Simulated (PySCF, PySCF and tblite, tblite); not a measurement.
# C6H11FS: conformers and averaged spectra

Aim: find the conformers of C6H11FS (`CSCC1(F)CCC1`), weigh them, and average their properties.

Computed with tblite 0.8.0 (tight binding) and PySCF 2.14.0 (DFT, with response routines of our own); each step states its level. Atoms count from 0 throughout.

## 1. The molecule as given

19 atoms, charge 0, multiplicity 1; geometry from: MMFF94s geometry.

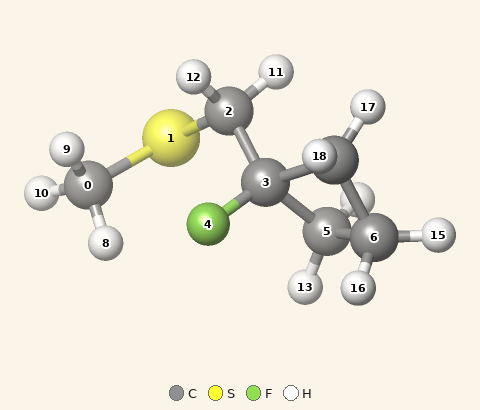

The starting geometry (carbon grey, sulfur yellow, fluorine green, hydrogen white), atoms numbered.

## 2. GFN2-xTB relaxation, conformer 1

Job settings and geometry (Å):

```
{"job": {"xc": "GFN2-xTB", "basis": "xTB", "kind": "relax"}, "charge": 0, "multiplicity": 1}
C      2.882300     0.336600    -0.619100
S      1.742500    -0.886600    -1.332100
C      0.668900    -1.176200     0.109300
C     -0.228100     0.024700     0.437800
F      0.528300     1.032700     0.940600
C     -1.290500     0.439400    -0.618900
C     -2.258400     0.686500     0.548500
C     -1.433200    -0.336100     1.363800
H      2.385300     1.307100    -0.532800
H      3.234300     0.016400     0.364900
H      3.729600     0.452700    -1.286800
H      0.041100    -2.047800    -0.141600
H      1.264900    -1.454500     0.980200
H     -1.030500     1.324800    -1.208800
H     -1.605600    -0.353800    -1.290400
H     -3.305200     0.419200     0.378200
H     -2.214200     1.704100     0.961000
H     -1.805700    -1.375400     1.262100
H     -1.315500    -0.104800     2.426400
```

Command:

```
$ OMP_NUM_THREADS=1 python ens_run.py task.json out
```

The driver reads the study from task.json and runs its stages one after another.

Standard output:

```text
step      E/eV     max force
  0    -718.69425    2.462
  1    -718.79800    0.684
  2    -718.83597    0.638
  3    -718.85768    0.376
  4    -718.86534    0.203
  5    -718.86955    0.168
  6    -718.87291    0.210
  7    -718.87660    0.183
  8    -718.87930    0.132
  9    -718.88182    0.123
 10    -718.88419    0.179
 11    -718.88656    0.163
 12    -718.88895    0.127
 13    -718.89141    0.120
 14    -718.89410    0.171
 15    -718.89703    0.199
 16    -718.89971    0.143
 17    -718.90194    0.103
 18    -718.90392    0.102
 19    -718.90586    0.115
 20    -718.90786    0.117
 21    -718.90985    0.105
 22    -718.91189    0.103
 23    -718.91444    0.148
 24    -718.91797    0.194
 25    -718.92209    0.177
 26    -718.92617    0.153
 27    -718.93022    0.146
 28    -718.93442    0.159
 29    -718.93909    0.176
 30    -718.94366    0.150
 31    -718.94740    0.141
 32    -718.95056    0.149
 33    -718.95107    0.311
 34    -718.95617    0.150
 35    -718.95897    0.149
 36    -718.96397    0.129
 37    -718.96571    0.134
 38    -718.96873    0.126
 39    -718.97060    0.097
 40    -718.97242    0.126
 41    -718.97434    0.160
 42    -718.97707    0.143
 43    -718.97996    0.149
 44    -718.98383    0.145
 45    -718.98693    0.121
 46    -718.98973    0.119
 47    -718.99318    0.114
 48    -718.99400    0.186
 49    -718.99376    0.240
 50    -718.99661    0.081
 51    -718.99705    0.079
 52    -718.99840    0.065
 53    -718.99904    0.059
 54    -718.99955    0.056
 55    -718.99985    0.042
 56    -719.00012    0.035
 57    -719.00012    0.035
 58    -719.00022    0.031
 59    -719.00042    0.032
 60    -719.00054    0.034
 61    -719.00070    0.031
 62    -719.00079    0.021
 63    -719.00087    0.022
 64    -719.00097    0.024
 65    -719.00110    0.037
 66    -719.00127    0.039
 67    -719.00142    0.027
 68    -719.00156    0.027
 69    -719.00170    0.028
 70    -719.00187    0.034
 71    -719.00204    0.035
 72    -719.00216    0.024
 73    -719.00224    0.022
 74    -719.00230    0.019
 75    -719.00236    0.017
 76    -719.00241    0.018
 77    -719.00247    0.019
 78    -719.00253    0.020
 79    -719.00259    0.022
 80    -719.00267    0.023
 81    -719.00275    0.022
 82    -719.00285    0.025
 83    -719.00296    0.024
 84    -719.00309    0.027
 85    -719.00321    0.024
 86    -719.00330    0.023
 87    -719.00335    0.019
 88    -719.00339    0.013
 89    -719.00342    0.011
 90    -719.00344    0.011
 91    -719.00346    0.012
 92    -719.00348    0.011
 93    -719.00350    0.012
 94    -719.00352    0.012
 95    -719.00355    0.014
 96    -719.00357    0.016
 97    -719.00360    0.013
 98    -719.00363    0.017
 99    -719.00368    0.020
100    -719.00374    0.027
101    -719.00381    0.028
102    -719.00387    0.019
103    -719.00392    0.018
104    -719.00397    0.016
105    -719.00403    0.021
106    -719.00409    0.022
107    -719.00414    0.019
108    -719.00418    0.017
109    -719.00423    0.015
110    -719.00427    0.017
111    -719.00431    0.017
112    -719.00434    0.014
113    -719.00437    0.013
114    -719.00440    0.016
115    -719.00444    0.014
116    -719.00447    0.016
117    -719.00450    0.014
118    -719.00452    0.012
119    -719.00455    0.012
120    -719.00457    0.012
121    -719.00458    0.009
122    -719.00459    0.007
123    -719.00460    0.006
124    -719.00461    0.005
125    -719.00461    0.004
126    -719.00461    0.005
127    -719.00462    0.005
128    -719.00462    0.005
129    -719.00463    0.004
130    -719.00463    0.005
131    -719.00463    0.005
132    -719.00464    0.005
133    -719.00464    0.008
134    -719.00465    0.008
135    -719.00466    0.009
136    -719.00466    0.008
137    -719.00467    0.007
138    -719.00468    0.006
139    -719.00468    0.006
140    -719.00469    0.005
141    -719.00469    0.005
142    -719.00470    0.006
143    -719.00470    0.010
144    -719.00471    0.014
145    -719.00473    0.013
146    -719.00475    0.010
147    -719.00476    0.012
148    -719.00479    0.015
149    -719.00482    0.022
150    -719.00485    0.022
151    -719.00489    0.016
152    -719.00493    0.016
153    -719.00497    0.014
154    -719.00500    0.013
155    -719.00501    0.008
156    -719.00502    0.006
157    -719.00503    0.007
158    -719.00503    0.008
159    -719.00504    0.006
160    -719.00504    0.005
161    -719.00504    0.003
```

Wall time 2.5 s (1 thread of AMD EPYC, shared host).

The energy fell by 0.311 eV, and the atoms moved 0.64 Å (root mean square).

**GFN2-xTB relaxation, conformer 2**

Job settings and geometry (Å):

```
{"job": {"xc": "GFN2-xTB", "basis": "xTB", "kind": "relax"}, "charge": 0, "multiplicity": 1}
C      2.703300     0.788000    -0.142600
S      1.460100     0.593200     1.161100
C      0.738300    -0.987000     0.659000
C     -0.668400    -0.934600     0.025300
F     -0.997100    -2.230300    -0.260900
C     -1.793500    -0.202300     0.818500
C     -1.705600     0.961200    -0.186400
C     -0.934900     0.042300    -1.140400
H      3.235600     1.728000     0.013800
H      3.414800    -0.028600    -0.108600
H      2.212100     0.822300    -1.124100
H      1.410200    -1.498200    -0.028000
H      0.679100    -1.608100     1.564300
H     -2.744900    -0.730400     0.793400
H     -1.571400     0.068400     1.861800
H     -1.129200     1.817700     0.183400
H     -2.667700     1.325400    -0.550100
H     -0.071700     0.478300    -1.630000
H     -1.578900    -0.396000    -1.916900
```

Standard output:

```text
step      E/eV     max force
  0    -718.86407    0.995
  1    -718.90085    0.370
  2    -718.91380    0.265
  3    -718.92323    0.222
  4    -718.92950    0.172
  5    -718.93420    0.134
  6    -718.93741    0.116
  7    -718.93991    0.111
  8    -718.94181    0.096
  9    -718.94311    0.083
 10    -718.94404    0.087
 11    -718.94501    0.095
 12    -718.94636    0.105
 13    -718.94816    0.128
 14    -718.94996    0.107
 15    -718.95124    0.068
 16    -718.95208    0.059
 17    -718.95270    0.055
 18    -718.95314    0.051
 19    -718.95338    0.033
 20    -718.95338    0.034
 21    -718.95345    0.028
 22    -718.95364    0.024
 23    -718.95369    0.025
 24    -718.95383    0.024
 25    -718.95393    0.027
 26    -718.95407    0.032
 27    -718.95421    0.037
 28    -718.95439    0.031
 29    -718.95457    0.034
 30    -718.95477    0.040
 31    -718.95497    0.038
 32    -718.95521    0.042
 33    -718.95548    0.033
 34    -718.95576    0.039
 35    -718.95602    0.032
 36    -718.95625    0.031
 37    -718.95645    0.033
 38    -718.95667    0.044
 39    -718.95689    0.048
 40    -718.95707    0.034
 41    -718.95715    0.017
 42    -718.95718    0.011
 43    -718.95721    0.014
 44    -718.95723    0.016
 45    -718.95725    0.013
 46    -718.95728    0.013
 47    -718.95731    0.013
 48    -718.95734    0.011
 49    -718.95736    0.009
 50    -718.95738    0.009
 51    -718.95739    0.009
 52    -718.95741    0.010
 53    -718.95743    0.010
 54    -718.95745    0.009
 55    -718.95746    0.007
 56    -718.95747    0.006
 57    -718.95747    0.005
 58    -718.95748    0.005
 59    -718.95749    0.005
 60    -718.95749    0.006
 61    -718.95750    0.007
 62    -718.95751    0.008
 63    -718.95752    0.009
 64    -718.95754    0.010
 65    -718.95755    0.010
 66    -718.95757    0.009
 67    -718.95759    0.009
 68    -718.95761    0.012
 69    -718.95764    0.013
 70    -718.95767    0.011
 71    -718.95769    0.011
 72    -718.95771    0.008
 73    -718.95772    0.007
 74    -718.95773    0.005
 75    -718.95773    0.004
```

Run time: 1 s. Hardware: 1 thread of AMD EPYC, shared host.

Relaxing gained 0.094 eV and moved the atoms by 0.10 Å on average (rms).

## 3. GFN2-xTB relaxation, conformer 3

Job settings and geometry (Å):

```
{"job": {"xc": "GFN2-xTB", "basis": "xTB", "kind": "relax"}, "charge": 0, "multiplicity": 1}
C      3.356900     0.115300    -0.190700
S      1.649400    -0.106000    -0.792300
C      0.785500     0.194100     0.774700
C     -0.746100     0.109500     0.708800
F     -1.200500     0.363900     1.982800
C     -1.516000     0.906200    -0.383500
C     -2.521100    -0.253900    -0.427700
C     -1.390800    -1.170000     0.100700
H      3.583900    -0.611200     0.595200
H      4.039200    -0.035300    -1.015400
H      3.480600     1.130400     0.193300
H      1.142600    -0.521700     1.514900
H      1.047100     1.200600     1.129400
H     -1.916800     1.866200    -0.058500
H     -0.982300     1.064200    -1.323900
H     -2.922100    -0.504000    -1.398800
H     -3.354500    -0.138400     0.281400
H     -0.831400    -1.668600    -0.702500
H     -1.713400    -1.931900     0.822000
```

Standard output:

```text
step      E/eV     max force
  0    -718.72532    1.961
  1    -718.80194    0.654
  2    -718.83860    0.542
  3    -718.85591    0.347
  4    -718.86255    0.191
  5    -718.86529    0.137
  6    -718.86762    0.173
  7    -718.87023    0.138
  8    -718.87205    0.099
  9    -718.87336    0.093
 10    -718.87449    0.085
 11    -718.87576    0.110
 12    -718.87734    0.129
 13    -718.87941    0.137
 14    -718.88205    0.141
 15    -718.88524    0.139
 16    -718.88864    0.139
 17    -718.89212    0.175
 18    -718.89577    0.165
 19    -718.89939    0.155
 20    -718.90277    0.122
 21    -718.90577    0.101
 22    -718.90819    0.099
 23    -718.91018    0.093
 24    -718.91199    0.088
 25    -718.91349    0.088
 26    -718.91476    0.095
 27    -718.91623    0.095
 28    -718.91838    0.131
 29    -718.92156    0.150
 30    -718.92512    0.149
 31    -718.92780    0.135
 32    -718.93013    0.183
 33    -718.93246    0.118
 34    -718.93484    0.082
 35    -718.93637    0.081
 36    -718.93782    0.092
 37    -718.93918    0.103
 38    -718.94085    0.150
 39    -718.94277    0.124
 40    -718.94466    0.112
 41    -718.94677    0.080
 42    -718.94752    0.074
 43    -718.94876    0.067
 44    -718.94944    0.100
 45    -718.95029    0.083
 46    -718.95115    0.108
 47    -718.95258    0.104
 48    -718.95422    0.072
 49    -718.95490    0.119
 50    -718.95648    0.068
 51    -718.95768    0.058
 52    -718.95876    0.082
 53    -718.95975    0.094
 54    -718.96130    0.105
 55    -718.96245    0.079
 56    -718.96337    0.082
 57    -718.96394    0.049
 58    -718.96430    0.044
 59    -718.96456    0.028
 60    -718.96456    0.028
 61    -718.96463    0.019
 62    -718.96474    0.014
 63    -718.96476    0.013
 64    -718.96481    0.011
 65    -718.96483    0.012
 66    -718.96486    0.013
 67    -718.96489    0.012
 68    -718.96492    0.013
 69    -718.96496    0.012
 70    -718.96499    0.013
 71    -718.96502    0.015
 72    -718.96505    0.013
 73    -718.96508    0.012
 74    -718.96512    0.013
 75    -718.96514    0.012
 76    -718.96516    0.012
 77    -718.96519    0.011
 78    -718.96521    0.011
 79    -718.96522    0.007
 80    -718.96523    0.005
 81    -718.96523    0.005
 82    -718.96523    0.005
 83    -718.96524    0.004
```

Run time: 1.2 s. Hardware: 1 thread of AMD EPYC, shared host.

Relaxing gained 0.240 eV and moved the atoms by 0.63 Å on average (rms).

**GFN2-xTB relaxation, conformer 4**

Job settings and geometry (Å):

```
{"job": {"xc": "GFN2-xTB", "basis": "xTB", "kind": "relax"}, "charge": 0, "multiplicity": 1}
C      3.353600     0.503300     0.251700
S      1.941300     0.244800    -0.871600
C      0.720800    -0.285500     0.371000
C     -0.606200    -0.680200    -0.305400
F     -0.402100    -1.764700    -1.091500
C     -1.777600    -0.881400     0.714400
C     -2.224000     0.559200     0.403400
C     -1.460000     0.453500    -0.922300
H      3.107600     1.271600     0.992200
H      3.604500    -0.425500     0.766300
H      4.205900     0.839800    -0.329000
H      1.109700    -1.138300     0.926000
H      0.555400     0.543500     1.082900
H     -2.490500    -1.645300     0.402000
H     -1.495100    -1.062600     1.758600
H     -1.815000     1.307800     1.103000
H     -3.303200     0.709900     0.330700
H     -0.943800     1.351100    -1.236500
H     -2.091100     0.108100    -1.753800
```

Standard output:

```text
step      E/eV     max force
  0    -718.74766    1.266
  1    -718.79826    0.450
  2    -718.82155    0.297
  3    -718.83450    0.260
  4    -718.84147    0.175
  5    -718.84634    0.157
  6    -718.84989    0.146
  7    -718.85263    0.119
  8    -718.85480    0.106
  9    -718.85658    0.104
 10    -718.85802    0.105
 11    -718.85939    0.088
 12    -718.86097    0.100
 13    -718.86291    0.120
 14    -718.86517    0.128
 15    -718.86769    0.127
 16    -718.87044    0.151
 17    -718.87309    0.122
 18    -718.87510    0.107
 19    -718.87638    0.091
 20    -718.87730    0.087
 21    -718.87822    0.073
 22    -718.87914    0.068
 23    -718.87995    0.063
 24    -718.88065    0.075
 25    -718.88135    0.084
 26    -718.88204    0.066
 27    -718.88273    0.069
 28    -718.88350    0.062
 29    -718.88441    0.105
 30    -718.88546    0.117
 31    -718.88656    0.089
 32    -718.88755    0.083
 33    -718.88844    0.069
 34    -718.88932    0.075
 35    -718.89006    0.064
 36    -718.89054    0.044
 37    -718.89086    0.036
 38    -718.89086    0.036
 39    -718.89099    0.030
 40    -718.89128    0.024
 41    -718.89135    0.025
 42    -718.89154    0.021
 43    -718.89161    0.020
 44    -718.89167    0.024
 45    -718.89171    0.018
 46    -718.89176    0.015
 47    -718.89179    0.013
 48    -718.89182    0.014
 49    -718.89185    0.014
 50    -718.89189    0.015
 51    -718.89193    0.017
 52    -718.89197    0.016
 53    -718.89201    0.015
 54    -718.89204    0.013
 55    -718.89208    0.017
 56    -718.89212    0.021
 57    -718.89217    0.020
 58    -718.89222    0.014
 59    -718.89226    0.016
 60    -718.89230    0.017
 61    -718.89234    0.013
 62    -718.89238    0.016
 63    -718.89241    0.018
 64    -718.89245    0.018
 65    -718.89250    0.020
 66    -718.89256    0.017
 67    -718.89262    0.018
 68    -718.89266    0.014
 69    -718.89269    0.013
 70    -718.89272    0.013
 71    -718.89274    0.009
 72    -718.89275    0.008
 73    -718.89276    0.009
 74    -718.89278    0.008
 75    -718.89278    0.007
 76    -718.89279    0.007
 77    -718.89279    0.006
 78    -718.89280    0.007
 79    -718.89281    0.007
 80    -718.89282    0.009
 81    -718.89283    0.007
 82    -718.89284    0.008
 83    -718.89286    0.010
 84    -718.89288    0.012
 85    -718.89290    0.014
 86    -718.89292    0.010
 87    -718.89294    0.008
 88    -718.89295    0.008
 89    -718.89296    0.008
 90    -718.89296    0.009
 91    -718.89297    0.007
 92    -718.89298    0.005
 93    -718.89299    0.006
 94    -718.89300    0.006
 95    -718.89300    0.008
 96    -718.89301    0.008
 97    -718.89302    0.007
 98    -718.89303    0.007
 99    -718.89304    0.007
100    -718.89304    0.007
101    -718.89305    0.005
102    -718.89305    0.004
103    -718.89306    0.004
```

Wall time 1.5 s (1 thread of AMD EPYC, shared host).

Gain 0.145 eV; displacement 0.19 Å root mean square.

## 4. GFN2-xTB relaxation, conformer 5

Job settings and geometry (Å):

```
{"job": {"xc": "GFN2-xTB", "basis": "xTB", "kind": "relax"}, "charge": 0, "multiplicity": 1}
C      2.871100    -0.517100    -0.028300
S      1.821700    -0.532300    -1.520000
C      0.532100     0.615700    -0.982400
C     -0.815400    -0.077500    -0.760400
F     -1.241800    -0.656800    -1.899600
C     -0.951200    -0.991900     0.507000
C     -1.484300     0.231200     1.272600
C     -1.873000     0.839800    -0.076800
H      3.256700     0.488800     0.149600
H      2.293100    -0.849100     0.850300
H      3.705600    -1.193300    -0.172900
H      0.846200     1.168900    -0.097100
H      0.398700     1.355600    -1.779300
H     -1.680400    -1.793500     0.385000
H     -0.032300    -1.418200     0.913600
H     -0.713600     0.795200     1.818800
H     -2.309300     0.032000     1.967600
H     -1.726600     1.908000    -0.176200
H     -2.907000     0.603900    -0.378800
```

Standard output:

```text
step      E/eV     max force
  0    -718.69889    1.714
  1    -718.76935    0.498
  2    -718.79438    0.362
  3    -718.81029    0.282
  4    -718.81724    0.188
  5    -718.82230    0.142
  6    -718.82537    0.135
  7    -718.82777    0.126
  8    -718.82979    0.109
  9    -718.83148    0.107
 10    -718.83271    0.100
 11    -718.83381    0.086
 12    -718.83513    0.095
 13    -718.83685    0.106
 14    -718.83876    0.112
 15    -718.84073    0.108
 16    -718.84301    0.152
 17    -718.84578    0.143
 18    -718.84846    0.123
 19    -718.85039    0.102
 20    -718.85163    0.116
 21    -718.85279    0.112
 22    -718.85421    0.090
 23    -718.85556    0.086
 24    -718.85649    0.067
 25    -718.85718    0.087
 26    -718.85792    0.079
 27    -718.85871    0.078
 28    -718.85947    0.065
 29    -718.86018    0.070
 30    -718.86091    0.092
 31    -718.86173    0.082
 32    -718.86249    0.061
 33    -718.86305    0.058
 34    -718.86352    0.058
 35    -718.86397    0.066
 36    -718.86434    0.050
 37    -718.86461    0.034
 38    -718.86461    0.034
 39    -718.86472    0.025
 40    -718.86501    0.028
 41    -718.86509    0.027
 42    -718.86534    0.026
 43    -718.86548    0.022
 44    -718.86562    0.026
 45    -718.86573    0.028
 46    -718.86587    0.025
 47    -718.86600    0.027
 48    -718.86612    0.020
 49    -718.86623    0.023
 50    -718.86635    0.026
 51    -718.86650    0.029
 52    -718.86665    0.032
 53    -718.86678    0.026
 54    -718.86689    0.025
 55    -718.86698    0.027
 56    -718.86709    0.035
 57    -718.86719    0.035
 58    -718.86729    0.027
 59    -718.86739    0.026
 60    -718.86750    0.027
 61    -718.86762    0.028
 62    -718.86773    0.027
 63    -718.86785    0.023
 64    -718.86799    0.033
 65    -718.86819    0.037
 66    -718.86844    0.035
 67    -718.86873    0.035
 68    -718.86901    0.039
 69    -718.86930    0.036
 70    -718.86957    0.034
 71    -718.86978    0.036
 72    -718.86996    0.029
 73    -718.87013    0.039
 74    -718.87037    0.043
 75    -718.87066    0.045
 76    -718.87093    0.045
 77    -718.87112    0.028
 78    -718.87126    0.028
 79    -718.87140    0.031
 80    -718.87157    0.035
 81    -718.87176    0.035
 82    -718.87192    0.035
 83    -718.87202    0.033
 84    -718.87212    0.020
 85    -718.87219    0.020
 86    -718.87224    0.016
 87    -718.87227    0.015
 88    -718.87229    0.009
 89    -718.87231    0.009
 90    -718.87233    0.013
 91    -718.87235    0.014
 92    -718.87237    0.011
 93    -718.87238    0.008
 94    -718.87239    0.007
 95    -718.87240    0.010
 96    -718.87241    0.009
 97    -718.87242    0.009
 98    -718.87243    0.009
 99    -718.87245    0.009
100    -718.87246    0.010
101    -718.87247    0.007
102    -718.87249    0.010
103    -718.87250    0.009
104    -718.87252    0.012
105    -718.87254    0.013
106    -718.87257    0.010
107    -718.87259    0.010
108    -718.87260    0.006
109    -718.87260    0.006
110    -718.87261    0.007
111    -718.87262    0.008
112    -718.87263    0.008
113    -718.87264    0.009
114    -718.87265    0.009
115    -718.87266    0.012
116    -718.87268    0.013
117    -718.87269    0.008
118    -718.87270    0.007
119    -718.87271    0.009
120    -718.87272    0.009
121    -718.87273    0.008
122    -718.87273    0.004
123    -718.87273    0.005
124    -718.87273    0.004
```

It took 2 s on 1 thread of AMD EPYC, shared host.

Gain 0.174 eV; displacement 0.24 Å root mean square.

(Part 1 of 3 ends here.)
